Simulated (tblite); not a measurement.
## Geometry relaxation, with input and output: C6H13NOSi

System: C6H13NOSi.
Method: GFN2-xTB geometry optimisation, gas phase (tblite 0.8.0).

It belongs to a series of runs on one base structure; here: H on C replaced by CH2NH2.

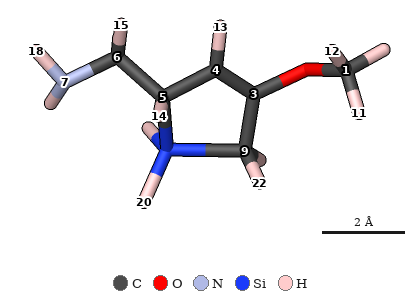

*The starting structure (stick view, seen at a tilt; atoms are numbered from 1 in the order of the input).*

Bond lengths as drawn: C–C 1.25 to 1.50 Å, C–H 1.09 to 1.13 Å, C–N 1.45 Å, C–O 1.41 to 1.45 Å, C–Si 1.87 to 1.90 Å, H–N 1.03 to 1.06 Å and H–Si 1.44 to 1.46 Å.

## Results in brief

| quantity | value |
| --- | --- |
| outcome | converged |
| total energy | −766.0414 eV |
| hardware | 1 CPU thread, shared host |
| wall time | 2.7 s |
| peak memory | 0.18 GiB |

## The input
```
{"job": {"kind": "relax", "xc": "GFN2-xTB", "basis": "xTB"}, "charge": 0, "multiplicity": 1}
C     -3.320200    -0.851800    -0.989200
O     -2.122200    -0.336200    -1.532500
C     -1.081900     0.107700    -0.628400
C     -0.244200    -0.671600    -0.119800
C      0.789600    -0.166400     0.806200
C      2.087100    -0.874400     0.523300
N      3.135700    -0.394200     1.395600
Si     0.820200     1.618000     0.235900
C     -1.000600     1.540700    -0.299200
H     -3.990400    -1.143700    -1.807900
H     -3.875900    -0.082200    -0.393500
H     -3.153000    -1.712800    -0.337300
H     -0.263900    -1.785900    -0.319500
H      0.519500    -0.255900     1.866700
H      1.932700    -1.944100     0.771100
H      2.401800    -0.793200    -0.522500
H      3.583800     0.470300     1.058800
H      3.871500    -1.154200     1.455300
H      1.688000     1.805100    -0.902800
H      1.008900     2.554600     1.336600
H     -1.114700     2.234000    -1.155500
H     -1.682200     1.855500     0.525600
```

The first line tells a small driver script what to run in tblite; the rest is the geometry in Å.

Run as:
```bash
OMP_NUM_THREADS=1 python <driver script> task.json out
```

## What the program printed
```
step      E/eV     max force
  0    -765.09634    6.311
  1    -765.29381    5.230
  2    -765.56395    1.426
  3    -765.61424    0.756
  4    -765.64836    0.819
  5    -765.70097    0.364
  6    -765.71109    0.262
  7    -765.72763    0.287
  8    -765.73780    0.313
  9    -765.74805    0.253
 10    -765.75373    0.136
 11    -765.75731    0.132
 12    -765.75977    0.120
 13    -765.76196    0.116
 14    -765.76401    0.102
 15    -765.76622    0.119
 16    -765.76861    0.099
 17    -765.77099    0.103
 18    -765.77307    0.094
 19    -765.77497    0.089
 20    -765.77697    0.098
 21    -765.77922    0.112
 22    -765.78166    0.117
 23    -765.78423    0.122
 24    -765.78682    0.105
 25    -765.78926    0.121
 26    -765.79138    0.107
 27    -765.79318    0.093
 28    -765.79488    0.094
 29    -765.79668    0.093
 30    -765.79850    0.113
 31    -765.80026    0.111
 32    -765.80214    0.109
 33    -765.80438    0.118
 34    -765.80699    0.138
 35    -765.80940    0.119
 36    -765.80998    0.249
 37    -765.81196    0.090
 38    -765.81275    0.081
 39    -765.81502    0.105
 40    -765.81657    0.118
 41    -765.81886    0.099
 42    -765.82047    0.093
 43    -765.82191    0.081
 44    -765.82337    0.087
 45    -765.82521    0.104
 46    -765.82715    0.078
 47    -765.82895    0.085
 48    -765.83077    0.134
 49    -765.83266    0.109
 50    -765.83493    0.078
 51    -765.83654    0.103
 52    -765.83821    0.108
 53    -765.83983    0.081
 54    -765.84160    0.098
 55    -765.84360    0.124
 56    -765.84649    0.152
 57    -765.85031    0.201
 58    -765.85536    0.228
 59    -765.86083    0.173
 60    -765.86779    0.177
 61    -765.87171    0.192
 62    -765.88000    0.252
 63    -765.88643    0.237
 64    -765.88979    0.294
 65    -765.89713    0.237
 66    -765.90225    0.166
 67    -765.90890    0.136
 68    -765.91760    0.180
 69    -765.92309    0.193
 70    -765.93031    0.162
 71    -765.93699    0.238
 72    -765.94236    0.247
 73    -765.94705    0.190
 74    -765.95175    0.131
 75    -765.95734    0.122
 76    -765.96247    0.162
 77    -765.96838    0.201
 78    -765.97299    0.140
 79    -765.97711    0.127
 80    -765.98121    0.149
 81    -765.98489    0.216
 82    -765.98861    0.199
 83    -765.99174    0.113
 84    -765.99451    0.138
 85    -765.99691    0.141
 86    -765.99996    0.129
 87    -766.00247    0.128
 88    -766.00505    0.127
 89    -766.00773    0.102
 90    -766.01055    0.119
 91    -766.01311    0.123
 92    -766.01505    0.096
 93    -766.01650    0.089
 94    -766.01776    0.086
 95    -766.01927    0.078
 96    -766.02038    0.068
 97    -766.02164    0.081
 98    -766.02262    0.071
 99    -766.02336    0.051
100    -766.02389    0.055
101    -766.02433    0.048
102    -766.02467    0.031
103    -766.02493    0.038
104    -766.02518    0.041
105    -766.02547    0.047
106    -766.02586    0.044
107    -766.02631    0.051
108    -766.02678    0.048
109    -766.02728    0.058
110    -766.02784    0.064
111    -766.02840    0.060
112    -766.02885    0.039
113    -766.02926    0.047
114    -766.02972    0.063
115    -766.03028    0.057
116    -766.03084    0.051
117    -766.03129    0.059
118    -766.03165    0.047
119    -766.03203    0.046
120    -766.03247    0.044
121    -766.03294    0.057
122    -766.03340    0.071
123    -766.03392    0.063
124    -766.03451    0.052
125    -766.03506    0.075
126    -766.03545    0.046
127    -766.03574    0.035
128    -766.03598    0.026
129    -766.03620    0.031
130    -766.03640    0.029
131    -766.03660    0.028
132    -766.03682    0.031
133    -766.03706    0.029
134    -766.03727    0.027
135    -766.03740    0.026
136    -766.03749    0.024
137    -766.03757    0.020
138    -766.03766    0.022
139    -766.03775    0.021
140    -766.03782    0.018
141    -766.03788    0.020
142    -766.03795    0.021
143    -766.03802    0.016
144    -766.03810    0.016
145    -766.03818    0.018
146    -766.03827    0.017
147    -766.03835    0.017
148    -766.03843    0.021
149    -766.03854    0.025
150    -766.03867    0.026
151    -766.03882    0.026
152    -766.03897    0.025
153    -766.03914    0.026
154    -766.03935    0.026
155    -766.03960    0.027
156    -766.03983    0.033
157    -766.04001    0.032
158    -766.04016    0.022
159    -766.04029    0.024
160    -766.04041    0.022
161    -766.04052    0.032
162    -766.04060    0.023
163    -766.04072    0.019
164    -766.04082    0.020
165    -766.04096    0.026
166    -766.04106    0.020
167    -766.04115    0.021
168    -766.04122    0.020
169    -766.04129    0.019
170    -766.04133    0.016
171    -766.04135    0.010
172    -766.04137    0.009
```

## Trajectory as extended XYZ (Å, eV, eV/Å), 5 of the 173 frames kept, from step=0 to step=172
```
22
Properties=species:S:1:pos:R:3:forces:R:3 step=0 energy=-765.09634
C    -3.3202   -0.8518   -0.9892   -0.2170   0.6890   0.4910
O    -2.1222   -0.3362   -1.5325    0.5570   0.3050   0.3870
C    -1.0819    0.1077   -0.6284   -5.2180   2.0710  -2.8820
C    -0.2442   -0.6716   -0.1198    2.5690  -5.3640   1.8080
C     0.7896   -0.1664    0.8062    0.4390   0.4190  -0.2030
C     2.0871   -0.8744    0.5233    0.4450  -0.8880   0.5680
N     3.1357   -0.3942    1.3956    1.5740  -0.8120   0.5180
Si    0.8202    1.6180    0.2359   -0.2200   0.9170   0.7080
C    -1.0006    1.5407   -0.2992    0.2420   1.6820   0.1000
H    -3.9904   -1.1437   -1.8079    0.4720   0.0660  -0.0020
H    -3.8759   -0.0822   -0.3935    0.4200  -0.3080  -0.2620
H    -3.1530   -1.7128   -0.3373    0.1330  -0.0780  -0.0100
H    -0.2639   -1.7859   -0.3195   -0.0200   1.2110   0.2300
H     0.5195   -0.2559    1.8667    0.0560  -0.2710  -0.2910
H     1.9327   -1.9441    0.7711    0.2020   0.2350  -0.2410
H     2.4018   -0.7932   -0.5225   -0.3920  -0.0690  -0.2890
H     3.5838    0.4703    1.0588   -0.3570  -0.6100   0.0870
H     3.8715   -1.1542    1.4553   -0.8210   1.3680  -0.0540
H     1.6880    1.8051   -0.9028    0.2770   0.1100  -0.2790
H     1.0089    2.5546    1.3366    0.1640   0.1740   0.0170
H    -1.1147    2.2340   -1.1555   -0.5520  -0.5730   0.3540
H    -1.6822    1.8555    0.5256    0.2480  -0.2740  -0.7550
22
Properties=species:S:1:pos:R:3:forces:R:3 step=43 energy=-765.82191
C    -3.2934   -0.8515   -0.8649    0.0100  -0.0180  -0.0070
O    -2.2333   -0.1754   -1.4993    0.0120  -0.0070   0.0020
C    -1.1546    0.1348   -0.6919    0.0030   0.0610  -0.0020
C    -0.3318   -0.7422   -0.1297   -0.0380   0.0200   0.0150
C     0.7872   -0.2215    0.7258   -0.0250  -0.0010   0.0190
C     2.0949   -0.9726    0.4993   -0.0020  -0.0130  -0.0060
N     3.1144   -0.4954    1.4200    0.0280   0.0150   0.0030
Si    0.8252    1.6474    0.3202    0.0460   0.0330  -0.0120
C    -0.8969    1.6045   -0.4825    0.0470   0.0470   0.0150
H    -3.9785   -1.1653   -1.6512    0.0090   0.0190  -0.0130
H    -3.8209   -0.1807   -0.1737    0.0120  -0.0640   0.0130
H    -2.9437   -1.7317   -0.3177   -0.0190   0.0000   0.0210
H    -0.4478   -1.8085   -0.2593   -0.0040  -0.0060   0.0620
H     0.5259   -0.3617    1.7804   -0.0280  -0.0720   0.0230
H     1.9574   -2.0379    0.7130   -0.0210  -0.0420  -0.0460
H     2.3835   -0.8765   -0.5607    0.0150   0.0200  -0.0220
H     3.1939    0.5151    1.3612    0.0040  -0.0010  -0.0320
H     4.0160   -0.8899    1.1729    0.0020  -0.0150   0.0390
H     1.8836    1.9783   -0.6404    0.0030   0.0210  -0.0390
H     0.9560    2.4990    1.5055   -0.0500   0.0100  -0.0090
H    -0.9830    2.1295   -1.4334    0.0160   0.0050   0.0180
H    -1.6645    2.0217    0.1734   -0.0210  -0.0130  -0.0430
22
Properties=species:S:1:pos:R:3:forces:R:3 step=86 energy=-765.99996
C    -3.1604   -1.0816   -0.8524   -0.0240   0.0180   0.0170
O    -2.4464    0.1025   -1.1016    0.0090   0.0080  -0.0250
C    -1.2426    0.2970   -0.4838    0.0150   0.0110  -0.0190
C    -0.5458   -0.5487    0.2687   -0.0420   0.0390   0.0040
C     0.7498   -0.0786    0.8801   -0.0210  -0.0130  -0.0180
C     1.9497   -0.8802    0.3539   -0.0030  -0.0160   0.0070
N     3.0777   -0.7500    1.2622   -0.0210   0.0570   0.0170
Si    0.7813    1.7930    0.4620   -0.0790  -0.0180   0.1000
C    -0.6776    1.6648   -0.7529    0.0070  -0.0180   0.0100
H    -4.0187   -1.0538   -1.5243    0.0270  -0.0260   0.0060
H    -3.5224   -1.1179    0.1830    0.1170  -0.0360  -0.0270
H    -2.5597   -1.9718   -1.0643   -0.0210   0.0190   0.0110
H    -0.8676   -1.5594    0.4685    0.0150   0.0050   0.0590
H     0.7186   -0.2702    1.9588    0.0000   0.0210  -0.0300
H     1.6909   -1.9425    0.3251   -0.0330  -0.0580  -0.0260
H     2.1865   -0.5642   -0.6767   -0.0430  -0.0100  -0.0250
H     3.3457    0.2260    1.3323    0.0330   0.0330   0.0160
H     3.8804   -1.2715    0.9219   -0.0730   0.0380  -0.0170
H     2.0011    2.2648   -0.1975    0.0620  -0.0150   0.0020
H     0.4681    2.6339    1.6281    0.0470  -0.0600  -0.0770
H    -0.3657    1.7069   -1.7985   -0.0240   0.0720   0.0250
H    -1.4531    2.4209   -0.6253    0.0520  -0.0490  -0.0120
22
Properties=species:S:1:pos:R:3:forces:R:3 step=129 energy=-766.03620
C    -3.0814   -1.1105   -0.9333    0.0040  -0.0180  -0.0050
O    -2.4236    0.1131   -1.1388   -0.0180   0.0040   0.0140
C    -1.2454    0.3218   -0.4781    0.0000   0.0130   0.0090
C    -0.5878   -0.5239    0.3082    0.0100  -0.0010  -0.0050
C     0.7069   -0.0783    0.9327   -0.0090   0.0110   0.0060
C     1.8763   -0.9361    0.4344   -0.0110   0.0070  -0.0040
N     3.0783   -0.6500    1.2009   -0.0280  -0.0070   0.0110
Si    0.8223    1.7724    0.4573    0.0120  -0.0030   0.0020
C    -0.6919    1.7033   -0.6943    0.0170  -0.0070   0.0030
H    -4.0148   -1.0499   -1.4917    0.0090   0.0050   0.0080
H    -3.2985   -1.2694    0.1285   -0.0040  -0.0060  -0.0110
H    -2.4903   -1.9536   -1.3073    0.0160   0.0140   0.0100
H    -0.9228   -1.5292    0.5108    0.0090  -0.0140  -0.0070
H     0.6581   -0.2271    2.0166    0.0020   0.0010  -0.0180
H     1.6419   -1.9958    0.5868    0.0070   0.0020  -0.0010
H     2.0050   -0.7775   -0.6508   -0.0160   0.0070  -0.0080
H     3.3197    0.3318    1.1123   -0.0060   0.0080   0.0020
H     3.8588   -1.1933    0.8471   -0.0080  -0.0050   0.0040
H     2.0489    2.1308   -0.2666   -0.0070   0.0010  -0.0060
H     0.6387    2.6636    1.6060    0.0060  -0.0010  -0.0130
H    -0.4474    1.8368   -1.7489   -0.0050  -0.0030   0.0080
H    -1.4615    2.4404   -0.4649    0.0180  -0.0100   0.0010
22
Properties=species:S:1:pos:R:3:forces:R:3 step=172 energy=-766.04137
C    -3.0363   -1.1388   -0.9815    0.0010   0.0010   0.0000
O    -2.4645    0.1400   -1.0834    0.0030  -0.0080   0.0030
C    -1.2821    0.3552   -0.4317    0.0020   0.0020   0.0030
C    -0.5937   -0.5041    0.3116    0.0010   0.0010  -0.0010
C     0.7041   -0.0569    0.9259   -0.0030   0.0010  -0.0020
C     1.8561   -0.9576    0.4701   -0.0020   0.0020   0.0030
N     3.0589   -0.6574    1.2281    0.0040   0.0040   0.0000
Si    0.8658    1.7708    0.3818    0.0010  -0.0050  -0.0030
C    -0.7586    1.7532   -0.6094   -0.0040   0.0010  -0.0010
H    -3.9423   -1.1147   -1.5849   -0.0020   0.0030   0.0040
H    -3.2936   -1.3776    0.0560    0.0000  -0.0020   0.0000
H    -2.3603   -1.9093   -1.3675   -0.0050   0.0030  -0.0050
H    -0.9063   -1.5212    0.4907    0.0010  -0.0030   0.0010
H     0.6462   -0.1597    2.0146    0.0010  -0.0010  -0.0060
H     1.6041   -2.0050    0.6695    0.0000  -0.0060  -0.0020
H     1.9877   -0.8491   -0.6212    0.0030   0.0010  -0.0020
H     3.3171    0.3154    1.0945    0.0010  -0.0010   0.0040
H     3.8313   -1.2305    0.9047   -0.0030   0.0020   0.0050
H     2.0246    2.0234   -0.4854    0.0030   0.0000  -0.0020
H     0.8658    2.7162    1.5003   -0.0010  -0.0010   0.0010
H    -0.6341    1.9635   -1.6719   -0.0030  -0.0010   0.0020
H    -1.5002    2.4634   -0.2438    0.0020   0.0040  -0.0020
```

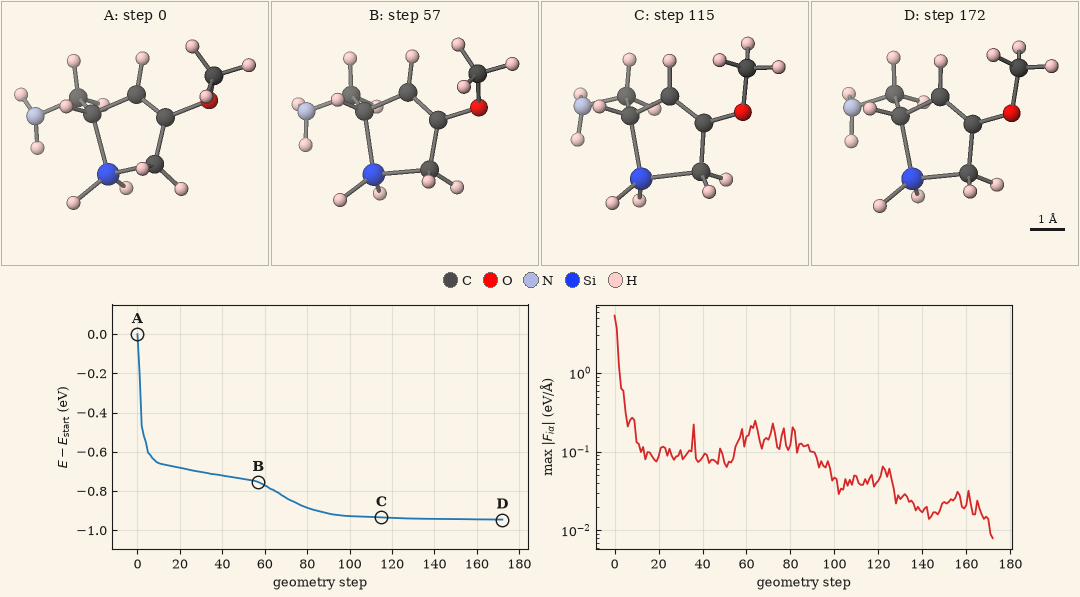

*Frames of the relaxation (ball-and-stick view, seen at a tilt) above the curves, on which the letters mark them (steps are counted from 0).*

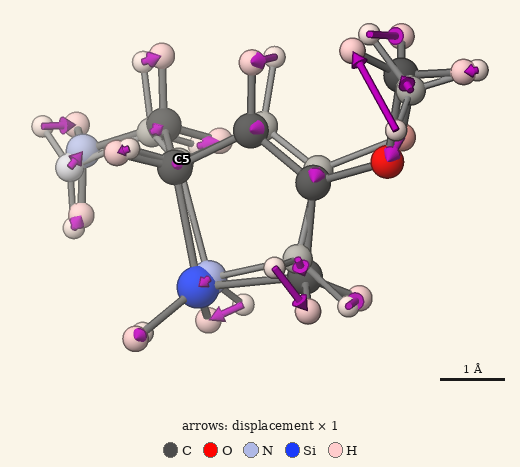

*Start (faint) and end (solid) with the displacements as pink arrows, at true length (ball-and-stick view, seen at a tilt). The two geometries are laid on each other by the best rigid fit.*

The atom that moves furthest after the best rigid fit is H11 (1.51 Å). By element the largest moves are H 1.51 Å, O 0.76 Å, C 0.57 Å, N 0.34 Å, Si 0.24 Å. Distances before and after: O2–C3 1.448 → 1.367 Å, C3–C4 1.252 → 1.328 Å, C4–H13 1.132 → 1.079 Å, N7–H18 1.060 → 1.015 Å. Among the angles that change: Si8–C9–H21 106.9° → 114.1°, C3–C9–H21 115.5° → 109.5°, H19–Si8–H20 115.8° → 109.9°. Over 172 geometry steps the energy falls by 0.945 eV. Largest force component: 5.4 eV/Å at the start, 0.008 eV/Å at the end. (Atoms are counted from 1 in the order of the input.)

Hardware: one thread of Arm Neoverse N1. The machine was shared with other jobs.
